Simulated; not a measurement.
**Ga4AsP3: further runs on a relaxed guess**

The task, for Ga4AsP3: compute bands, density of states and charges, tighten the relaxation and test it by its phonons.

Program: an electronic-structure code. Level of theory: DFT PBE, scalar-relativistic, plane waves, PAW. These are calculated values, not measurements.

1 further run of the same task is left out (set aside as unsound or not needed). Runs told in other sessions of the task aren't counted.

### Step 1. The structure to begin with

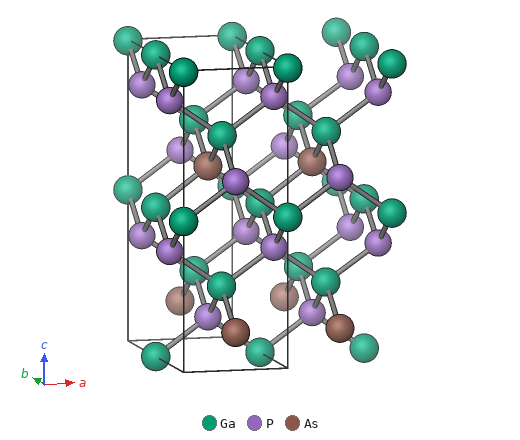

Start, viewed slightly off an axis; gallium teal, phosphorus purple, arsenic brown. 2×1×1 cells are drawn. Atoms on the faces are drawn again on the opposite ones. The cell drawn here is the conventional one.

As a file:

```xyz
8
Lattice="3.9343 0.0000 0.0000 0.0000 3.9350 5.5642 0.0000 -3.9350 5.5642" Properties=species:S:1:pos:R:3 pbc="T T T"
Ga    0.0000    0.0000   11.0735
Ga    1.9671   -1.9276    8.3707
Ga    1.9671    1.9276    8.3707
Ga    0.0000    0.0000    5.5675
P     0.0000    1.9664    4.1732
P     0.0000   -1.9664    4.1732
P     1.9671    0.0000    6.9558
As    1.9671    0.0000    1.3932
```

The cell was relaxed beforehand at this level, from a generated guess; it needn't be the stable form of this composition. At a tolerance of 0.02 Å it has space group Amm2 (No. 38); it has 21.54 Å³/atom, an uncorrected energy of -0.40 eV/atom over the elements.

### Step 2. Electronic structure at the relaxed geometry

Contents of input.yaml:

```yaml
crystal:
  lattice:
    - [3.934294, 0.0, 0.0]
    - [0.0, 3.934958, 5.564202]
    - [0.0, -3.934958, 5.564202]
  atoms:
    - { symbol: Ga, position: [0.0, 0.995069, 0.995069] }
    - { symbol: Ga, position: [0.5, 0.507261, 0.997126] }
    - { symbol: Ga, position: [0.5, 0.997126, 0.507261] }
    - { symbol: Ga, position: [0.0, 0.500293, 0.500293] }
    - { symbol: P, position: [0.0, 0.624873, 0.125141] }
    - { symbol: P, position: [0.0, 0.125141, 0.624873] }
    - { symbol: P, position: [0.5, 0.625048, 0.625048] }
    - { symbol: As, position: [0.5, 0.125189, 0.125189] }
basis:
  ecutwfc: 420
kpoints:
  mp_grid: { grid: [8, 4, 4] }
  band_path:
    path:
      - [[0.0, 0.0, 0.0], [0.0, 0.5, 0.5], [0.0, 0.62496994, 0.37503006]]
      - [[0.0, 0.37503006, -0.37503006], [0.0, 0.0, 0.0], [0.5, 0.0, 0.0], [0.5, 0.37503006, -0.37503006]]
      - [[0.5, 0.62496994, 0.37503006], [0.5, 0.5, 0.5], [0.0, 0.5, 0.5]]
      - [[0.0, 0.0, 0.0], [0.0, 0.5, 0.0], [0.5, 0.5, 0.0], [0.5, 0.0, 0.0], [0.5, 0.5, 0.5]]
    npoints: 14
hamiltonian:
  xc: pbe
scf:
  occupations: { method: gaussian, width: 0.02 }
  n_extra_bands: 20
output:
  forces: true
  stress: true
  eigenvalues: true
  populations: true
  dos: { projected: true, de: 0.02, nscf_kmesh: { grid: [12, 6, 6] } }
  bader: true
```

On the command line:

```bash
> dft run input.yaml --threads 4 --pin off --max-ram 8192MiB --backend cpu --events-out ev --progress --plain --runs-dir out
```

Output:

```text
Warning: RAYON_NUM_THREADS=4 ignored (pool sized by the plan → 4); use --threads N
scf.n_extra_bands = 20 over 41 filled bands (N_el = 82.0): the run solves 61 bands
Engine: dft, x86_64-unknown-linux-gnu
Pseudopotentials: kind: paw
Pseudopotential: Ga, paw, valence charge 13, recommended cutoff 420 eV (normal), Ga.paw
Pseudopotential: P, paw, valence charge 5, recommended cutoff 420 eV (normal), P.paw
Pseudopotential: As, paw, valence charge 15, recommended cutoff 420 eV (normal), As.paw
Functional definition: PBE
  parameter kappa = 0.804
  parameter beta = 0.06672455060314922
  exchange = pbe_x(kappa = kappa, mu = beta*pi^2/3)
  correlation = pbe_c(beta = beta)
Crystal: 8 atoms, lattice volume = 172.282 Å³
Basis set: ecut = 420 eV, 3379 PW (Γ), exchange–correlation on 54×96×96 points (8 copies of the dense FFT grid, shifted against one another)
Bands: 61, of which v1, the nominal top of the filled ones, is band 41 counted from 1 (40 counted from 0)
Symmetry: 4 space group operations
Space group: Amm2 (ITA 38), of the structure as read, at distance tolerance 5.6e-5 Å
k-points: 35 of 128 (time reversal used)
Non-local potential: Ga, projectors of the file, l = 0: 2, l = 1: 2, l = 2: 3, l = 3: 1
Non-local potential: P, projectors of the file, l = 0: 2, l = 1: 2, l = 2: 2
Non-local potential: As, projectors of the file, l = 0: 2, l = 1: 2, l = 2: 3, l = 3: 1
PAW form: soft (Blöchl's): semilocal exchange-correlation on the pseudo side does not see the compensation charge
PAW one-centre angular grid: Ga, 590 points (default); XC on 64 Gauss nodes
PAW one-centre angular grid: P, 110 points (default); XC on 64 Gauss nodes
PAW one-centre angular grid: As, 590 points (default); XC on 64 Gauss nodes
Initial density: superposition of atomic densities (neutral atoms: chi_scale 0, normalization atom), corrected by the library's trained network
Initial wavefunctions: pseudopotential atomic-orbital guess
Functional: x = pbe(κ = 0.804, μ = 0.2195149727645171), c = pbe(β = 0.06672455060314922)
SCF iter   1: F=—  HF=-22258.476376 eV  |F-HF|=—  |Δ(HF+E_count)|=         —  Δρ=1.62e-3  dr2=7.59e-3  ethr=1.77e-3  ⟨swp⟩=6.9  Hψ=9792  notcnv=0  defer=77
preconditioner: auto → Resta (q_TF=auto, 2.411 Å⁻¹)  ε∞=3.2  [insulator: Δε(μ)=1.105 eV  Ē_g=16.181 eV  σ=0.020 eV  W_gap=1.00  n_scr=36 (ndim 8)  ℏωp=24.0 eV  f_vac=0.031  D(μ)=0.00/eV (n_scr^D=0)  ε∞_Penn≈3.2]
SCF iter   2: F=—  HF=-22258.470799 eV  |F-HF|=—  |Δ(HF+E_count)|=   5.58e-3  Δρ=1.05e-3  dr2=1.98e-3  ethr=9.25e-6  ⟨swp⟩=2.5  Hψ=3978  notcnv=0  defer=503
SCF iter   3: F=—  HF=-22258.470568 eV  |F-HF|=—  |Δ(HF+E_count)|=   2.31e-4  Δρ=4.22e-4  dr2=5.30e-4  ethr=2.41e-6  ⟨swp⟩=2.2  Hψ=2993  notcnv=0  defer=503
SCF iter   4: F=—  HF=-22258.470723 eV  |F-HF|=—  |Δ(HF+E_count)|=   1.55e-4  Δρ=1.86e-4  dr2=6.84e-5  ethr=6.46e-7  ⟨swp⟩=2.0  Hψ=2192  notcnv=0  defer=503
SCF iter   5: F=—  HF=-22258.470781 eV  |F-HF|=—  |Δ(HF+E_count)|=   5.83e-5  Δρ=4.50e-5  dr2=4.73e-6  ethr=8.35e-8  ⟨swp⟩=2.0  Hψ=2892  notcnv=0  defer=503
SCF iter   6: F=—  HF=-22258.470790 eV  |F-HF|=—  |Δ(HF+E_count)|=   8.61e-6  Δρ=1.60e-5  dr2=5.98e-7  ethr=5.77e-9  ⟨swp⟩=2.2  Hψ=3076  notcnv=0  defer=503
SCF iter   7: F=-22258.470790 eV  HF=-22258.470790 eV  |F-HF|=4.48e-8  |Δ(HF+E_count)|=   1.18e-7  Δρ=7.13e-6  dr2=6.18e-8  ethr=1.22e-10  ⟨swp⟩=12.5  Hψ=13175  notcnv=0
SCF 1 converged in 7 iterations: F = -22258.470790 eV  dr2 = 6.18e-8
NSCF: frozen V_eff on 158 k-points
NSCF: frozen V_eff on 91 k-points
SCF converged after 7 iterations
Free energy (F): -22258.470790 eV
Harris-Foulkes:  -22258.470790 eV  (|F-HF|=4.48e-8)
Internal energy: -22258.470790 eV  (E = F + TS)
E sigma→0 (E₀):  -22258.470790 eV
Fermi energy:    7.581554 eV
--- Per-component energies (eV) ---
  E_band       = -519.083750
  E_kinetic    = 774.202222
  E_local      = -10995.225944  (includes V_loc(G=0)·N_el)
  E_nonlocal   = 1130.670691
  E_hartree    = 5250.617035
  E_xc         = -538.677440
  E_vxc        = -491.766971  (∫ρ·V_xc dr)
  E_paw        = -11500.212210  (= ΣΔE_a)
  E_vpaw       = -1438.184917  (= ΣTr[D̂ρ^β])
  E_aug_tail   = -0.000443  (compensation charges beyond the density's cutoff)
  E_ewald      = -6379.844699
  E_smearing   = -0.000000  (= −TS)
  E_closure    = -0.000000  (closes the sum)
  Σ components = -22258.470790   (vs F -22258.470790, Δ=0.00e0)
--- Forces (eV/Å), atoms counted from 1 ---
  atom   1  Ga     0.00000000     0.00000000     0.00388078
  atom   2  Ga     0.00000000    -0.00175395     0.00537612
  atom   3  Ga     0.00000000     0.00175395     0.00537612
  atom   4  Ga     0.00000000     0.00000000     0.00804694
  atom   5  P      0.00000000     0.00105239    -0.00649879
  atom   6  P      0.00000000    -0.00105239    -0.00649879
  atom   7  P      0.00000000     0.00000000    -0.00714068
  atom   8  As     0.00000000     0.00000000    -0.00254877
  max |Σ_I F_I| component: 7.08e-6 eV/Å
--- Stress (GPa, compression-positive) ---
       -0.013968       0.000000       0.000000
        0.000000       0.031907       0.000000
        0.000000       0.000000       0.006463
  P = ⅓ Tr σ = 0.0081 GPa (0.081 kbar)
--- Band table (eV; the first three rows and the last of 35) ---
  k-point 0: bands = ["-27.8271", "-27.8244", "-27.8243", "-27.8171", "-27.8141", "-7.7229", "-7.6920", "-7.6595", "-7.6463", "-7.6146", "-7.5953", "-7.5912", "-7.5900", "-7.5664", "-7.5633", "-7.5533", "-7.5235", "-7.5160", "-7.5117", "-7.5116", "-7.4969", "-7.4896", "-7.4743", "-7.4315", "-7.4219", "-5.3523", "-3.5424", "-3.3901", "-2.6418", "0.3230", "0.4710", "0.5672", "4.3695", "4.3769", "5.7311", "5.8560", "5.8585", "5.9960", "6.9720", "6.9846", "7.0298", "8.1333", "8.3524", "8.3605", "8.6323", "8.7669", "10.7807", "10.8101", "10.8111", "11.5616", "11.6365", "11.6833", "11.8079", "14.9061", "15.1405", "15.3092", "16.6542", "16.7006", "17.1101", "17.1271", "17.2325"]
  k-point 1: bands = ["-27.8271", "-27.8244", "-27.8243", "-27.8171", "-27.8141", "-7.7188", "-7.6901", "-7.6546", "-7.6449", "-7.6151", "-7.5971", "-7.5905", "-7.5881", "-7.5708", "-7.5631", "-7.5545", "-7.5237", "-7.5171", "-7.5128", "-7.5101", "-7.4986", "-7.4935", "-7.4764", "-7.4324", "-7.4224", "-5.1653", "-3.9051", "-3.3823", "-2.8247", "0.6126", "0.7007", "1.3052", "3.9475", "4.5318", "4.8695", "5.2858", "5.5371", "5.9641", "6.0068", "6.7676", "6.8181", "8.4555", "8.8122", "9.0126", "9.3293", "9.7604", "11.1100", "11.1404", "11.2202", "11.4602", "11.7238", "11.7741", "12.3029", "14.5866", "14.8525", "15.5406", "15.7782", "16.0641", "16.1230", "16.1737", "16.4147"]
  k-point 2: bands = ["-27.8271", "-27.8244", "-27.8243", "-27.8171", "-27.8141", "-7.7142", "-7.6884", "-7.6493", "-7.6435", "-7.6152", "-7.5980", "-7.5926", "-7.5857", "-7.5744", "-7.5642", "-7.5548", "-7.5254", "-7.5167", "-7.5131", "-7.5072", "-7.5014", "-7.4984", "-7.4786", "-7.4333", "-7.4228", "-4.7032", "-4.5583", "-3.2156", "-3.0933", "0.8802", "0.9635", "3.0094", "3.1355", "3.8179", "3.9169", "4.8967", "5.0793", "6.1651", "6.1683", "6.4730", "6.5396", "8.6942", "8.9078", "9.2480", "9.4815", "11.5002", "11.5137", "11.6497", "11.7305", "11.7503", "11.8700", "12.8524", "13.0758", "13.3647", "13.5358", "13.8182", "13.9404", "15.7333", "15.7428", "16.0522", "16.1179"]
  k-point 34: bands = ["-27.8270", "-27.8249", "-27.8235", "-27.8161", "-27.8145", "-7.7303", "-7.7107", "-7.6757", "-7.6507", "-7.6075", "-7.6015", "-7.5923", "-7.5811", "-7.5809", "-7.5601", "-7.5357", "-7.5220", "-7.5159", "-7.5113", "-7.4999", "-7.4928", "-7.4780", "-7.4779", "-7.4321", "-7.4239", "-3.5623", "-3.3904", "-2.7192", "-2.5642", "0.3213", "0.3411", "0.4554", "0.5950", "4.3301", "4.3760", "4.3864", "4.4286", "5.7251", "5.8792", "5.9224", "6.0455", "8.3177", "8.3378", "8.5017", "8.7545", "8.7641", "8.8009", "11.5444", "11.6241", "11.7045", "11.7686", "14.9096", "15.1267", "16.9508", "17.0790", "17.1134", "17.2222", "17.2737", "17.4603", "17.7824", "18.0586"]
--- Löwdin populations: 8 sites ---
  site symbol       q [e]
     0     Ga     12.9527
     1     Ga     12.9426
     2     Ga     12.9426
     3     Ga     12.9318
     4      P      5.0063
     5      P      5.0063
     6      P      5.0072
     7     As     15.0211
  spilling = 0.002309 (of n_electrons = 82.000000)
--- Bader charges: 8 sites ---
  site symbol  charge [e]  shift [e]
     0     Ga      0.7573     0.0009
     1     Ga      0.8002     0.0008
     2     Ga      0.8002     0.0008
     3     Ga      0.8418     0.0007
     4      P     -0.8340     0.0009
     5      P     -0.8340     0.0009
     6      P     -0.8333     0.0008
     7     As     -0.6981     0.0007
  estimated error of the sums over rays = 4.8e-4 e
```

Run time: 1.7 min. Hardware: 4 threads of Intel Xeon Platinum 8175M at 2.50GHz (Skylake/Cascade Lake), shared host; peak memory 1.2 GiB.

Per atom:

| atom | Löwdin electrons | Bader charge (e) | Bader volume (Å³) |
| --- | --- | --- | --- |
| Ga1 | 12.95 | +0.76 | 16.2 |
| Ga2 | 12.94 | +0.80 | 16.2 |
| Ga3 | 12.94 | +0.80 | 16.2 |
| Ga4 | 12.93 | +0.84 | 16.2 |
| P5 | 5.01 | -0.83 | 26.5 |
| P6 | 5.01 | -0.83 | 26.5 |
| P7 | 5.01 | -0.83 | 26.6 |
| As8 | 15.02 | -0.70 | 28.0 |

The Löwdin counts miss 0.19 of the 82 electrons, which the atomic orbitals do not span, so they are no charges.

From bands.tsv, the levels nearest the gap at the path's corners, in eV from the valence-band top:

```tsv
point	band 38	band 39	band 40	band 41	band 42	band 43	band 44	band 45
Γ	-1.03	-0.06	-0.04	0.00	1.10	1.32	1.33	1.60
Y	-1.66	-1.54	-1.37	-0.95	1.97	2.15	2.79	2.99
C0	-1.74	-1.70	-1.46	-0.63	2.38	2.45	2.61	3.04
Σ0	-1.74	-1.70	-1.46	-0.63	2.38	2.45	2.61	3.04
Γ	-1.03	-0.06	-0.04	0.00	1.10	1.32	1.33	1.60
Z	-3.27	-3.21	-1.37	-1.08	2.78	3.03	4.53	4.54
A0	-2.11	-1.87	-1.35	-1.31	1.77	1.85	2.12	2.14
E0	-2.11	-1.87	-1.35	-1.31	1.77	1.85	2.12	2.14
T	-1.30	-1.15	-1.11	-0.98	1.29	1.31	1.47	1.73
Y	-1.66	-1.54	-1.37	-0.95	1.97	2.15	2.79	2.99
Γ	-1.03	-0.06	-0.04	0.00	1.10	1.32	1.33	1.60
S	-0.86	-0.86	-0.56	-0.49	1.67	1.88	2.22	2.45
R	-2.15	-2.12	-1.98	-1.80	2.19	2.22	2.37	2.53
Z	-3.27	-3.21	-1.37	-1.08	2.78	3.03	4.53	4.54
T	-1.30	-1.15	-1.11	-0.98	1.29	1.31	1.47	1.73
```

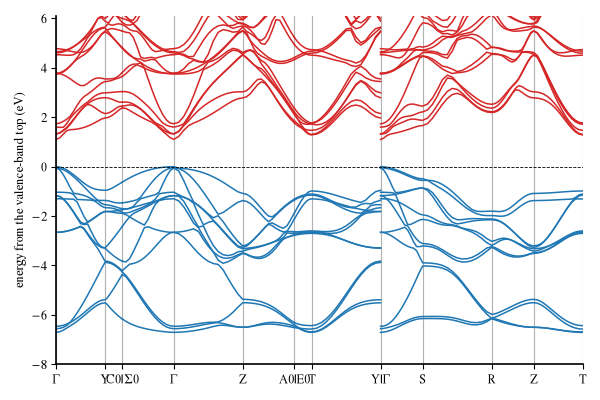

Bands along the path; filled bands blue, empty bands red. Deeper bands lie below the window drawn.

Counts of states by energy window (eV from the valence-band top), total and by projection:

```
from  to  total  Ga 4s  Ga 4p  P 3s  P 3p  As 4p
  -6  -5   2.35   0.80   0.25  0.20  0.76   0.26
  -5  -4   1.00   0.27   0.11  0.11  0.37   0.08
  -4  -3   3.97   0.22   1.26  0.11  1.83   0.47
  -3  -2   5.88   0.20   1.80  0.08  2.92   0.79
  -2  -1   5.40   0.09   1.42  0.04  2.74   1.02
  -1   0   1.68   0.01   0.34  0.01  0.77   0.51
   0   1   0.00   0.00   0.00  0.00  0.00   0.00
   1   2   0.81   0.20   0.24  0.12  0.13   0.02
   2   3   5.92   1.39   1.63  0.55  1.28   0.31
   3   4   3.88   0.60   1.34  0.31  0.73   0.28
   4   5   5.97   0.34   3.00  0.21  1.00   0.34
   5   6   5.65   0.22   2.59  0.14  0.95   0.34
   6   7   3.69   0.13   1.52  0.14  0.54   0.23
```

Below -6 eV lie 62 or so more states.

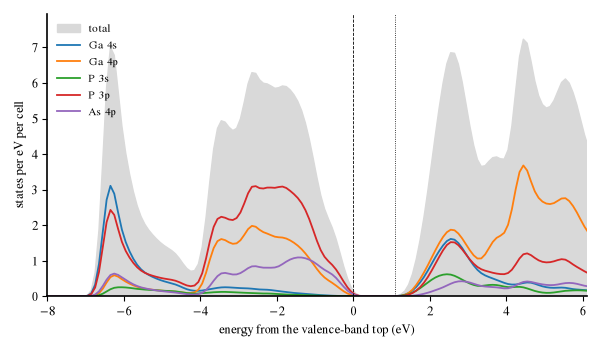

Total and projected density of states, smoothed over about 0.40 eV. The dotted line marks the lowest empty level found on the path.

### Step 3. Variant: xc revpbe, dispersion d4

Contents of input.yaml:

```yaml
crystal:
  lattice:
    - [3.934294, 0.0, 0.0]
    - [0.0, 3.934958, 5.564202]
    - [0.0, -3.934958, 5.564202]
  atoms:
    - { symbol: Ga, position: [0.0, 0.995069, 0.995069] }
    - { symbol: Ga, position: [0.5, 0.507261, 0.997126] }
    - { symbol: Ga, position: [0.5, 0.997126, 0.507261] }
    - { symbol: Ga, position: [0.0, 0.500293, 0.500293] }
    - { symbol: P, position: [0.0, 0.624873, 0.125141] }
    - { symbol: P, position: [0.0, 0.125141, 0.624873] }
    - { symbol: P, position: [0.5, 0.625048, 0.625048] }
    - { symbol: As, position: [0.5, 0.125189, 0.125189] }
basis:
  ecutwfc: 420
kpoints:
  mp_grid: { grid: [8, 4, 4] }
hamiltonian:
  xc: revpbe
  dispersion: d4
scf:
  occupations: { method: gaussian, width: 0.02 }
output:
  forces: true
  eigenvalues: true
  stress: true
```

On the command line:

```bash
> dft run input.yaml --threads 4 --pin off --max-ram 8192MiB --backend cpu --events-out ev --progress --plain --runs-dir out
```

Output, cut to the lines that bear on the results:

```text
Warning: RAYON_NUM_THREADS=4 ignored (pool sized by the plan → 4); use --threads N
[...]
[... 4 set-up lines as earlier in the session ...]
Functional definition: revPBE
[...]
Crystal: 8 atoms, lattice volume = 172.282 Å³
[...]
  atom   5  P      0.00000000    -0.00210490    -0.00667179
  atom   6  P      0.00000000     0.00210490    -0.00667179
  atom   7  P      0.00000000     0.00000000    -0.00940208
  atom   8  As     0.00000000     0.00000000     0.00009808
[...]
--- Stress (GPa, compression-positive) ---
       -4.146879       0.000000       0.000000
        0.000000      -4.109305       0.000000
        0.000000       0.000000      -4.133493
  P = ⅓ Tr σ = -4.1299 GPa (-41.299 kbar)
--- Band table (eV; the first three rows and the last of 35) ---
[...]
```

It took 8.7 s on 4 threads of Intel Xeon Platinum 8175M at 2.50GHz (Skylake/Cascade Lake), shared host; peak memory 0.63 GiB.

| run | ending | energy change | pressure (GPa) | gap (eV) | force (eV/Å) | cycles | time |
| --- | --- | --- | --- | --- | --- | --- | --- |
| step 2 | converged | - | 0.0 | 1.10 | 0.01 | 7 | 1.7 min |
| variant | converged | not comparable | -4.1 | 1.19 | 0.01 | 7 | 8.7 s |

Total energies don't compare across a change of functional; the pressure goes from 0.0 to -4.1 GPa and the gap on the mesh goes from 1.10 to 1.19 eV. The dispersion term changed too.

[end of part 1 of 3]
